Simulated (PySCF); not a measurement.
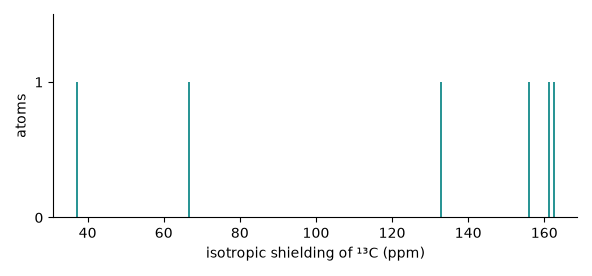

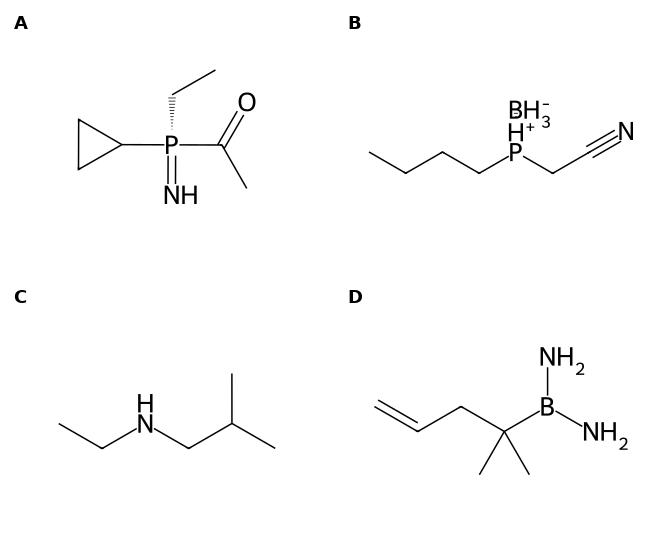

The sticks are computed shieldings of one of the molecules, for one fixed geometry (GFN2-xTB) with near-equal lines merged to their mean. Low shielding means a high chemical shift. Method: GIAO PBE0/pcSseg-1 NMR shielding, non-relativistic, gas phase (PySCF 2.14.0).

> Which molecule gives this pattern?

D, `C=CCC(C)(C)B(N)N`. Its 6 C atoms give lines at 37.2, 66.5, 133.0, 155.9, 161.2, 162.4 ppm.

The geometry is semi-empirical. Around B, P such bond lengths and angles can be off by a tenth of an ångström or more and by several degrees, and values that hang on the shape move with them.

Run times: 4 timed runs behind this (PBE0/pcSseg-1 NMR shielding; inputs of 22 to 24 atoms) took 26 to 66 s of wall time each, on one thread of Arm Neoverse V1. The hosts were shared, so the times are rough.
